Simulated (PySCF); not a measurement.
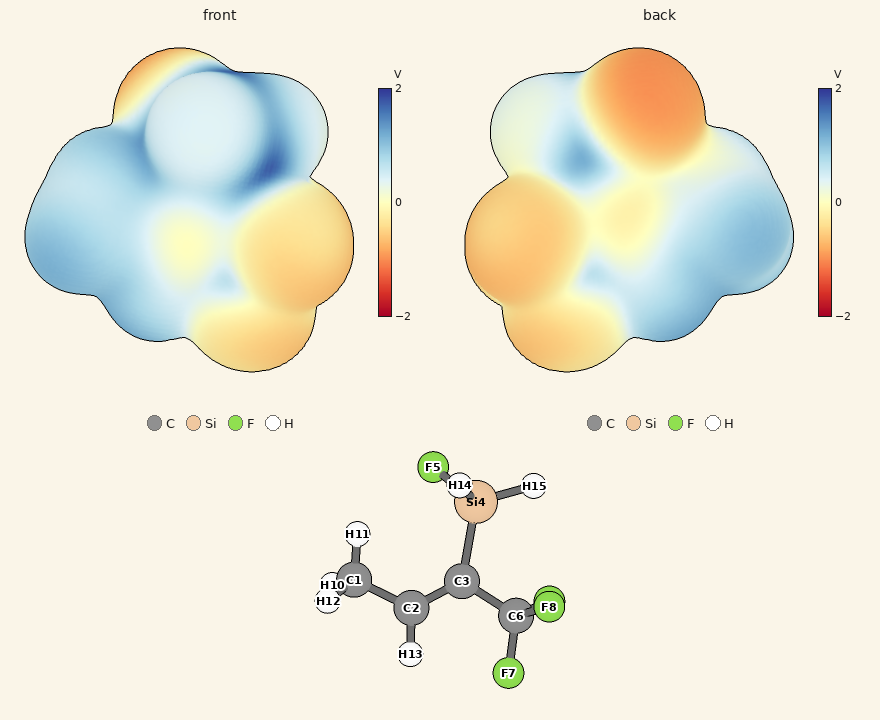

Figure 1: C₄H₆F₄Si. The electrostatic potential painted on the density surface at 0.002 e/bohr³, seen from the front and from behind; the colour scale runs from red (negative) to blue (positive). The bare structure is drawn below in the same view.

Geometry: GFN2-xTB.

The calculation used PBE0/pcSseg-1, SCF density, gas phase, non-relativistic in PySCF.

```xyz
15

C     2.0429   -0.5235    0.2701
C     0.6265   -0.9525    0.1774
C    -0.4128   -0.1484   -0.0362
Si   -0.4098    1.7273   -0.2768
F     0.5987    2.3395    0.8206
C    -1.7805   -0.7332   -0.1297
F    -1.8276   -2.0730   -0.0881
F    -2.3958   -0.3766   -1.2788
F    -2.5904   -0.3025    0.8587
H     2.4248   -0.7490    1.2655
H     2.1610    0.5376    0.0766
H     2.6417   -1.0906   -0.4418
H     0.4634   -2.0181    0.3008
H     0.1588    2.0703   -1.5719
H    -1.7054    2.3007    0.0318
```

### Where is the surface potential most negative and most positive?

The most negative region (about −1.0 V) lies over F5, the most positive (about +1.6 V) over Si4.

### What dipole moment does the calculation give?

Its dipole moment is 2.39 D.

Cost: the PBE0/pcSseg-1 NMR shielding run behind this (15 atoms in its input) took 63 s on one thread (processor not recorded).
